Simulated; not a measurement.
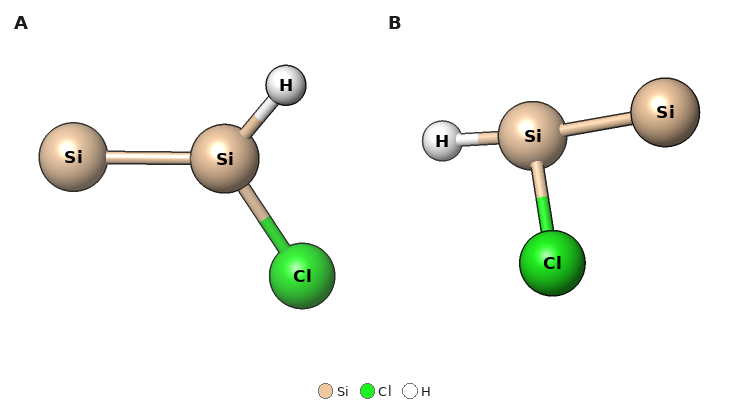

2 stationary structures of one formula. Geometries: PBE-D4/def2-SVP. Electronic energies: PBE-D4/def2-SVP, without zero-point energy. No frequency run is at hand to confirm each as a minimum.

Question: Rank them by energy, lowest first.

Answer: B is lowest (Cs); A lies 0.019 eV above it (Cs).

Timing: of two timed runs behind this (inputs of 4 atoms), the shorter took 4.6 s of wall time and the longer 8.5 s, on 2 threads of Arm Neoverse V2. The hosts were shared, so the times are rough. The program was a development build.
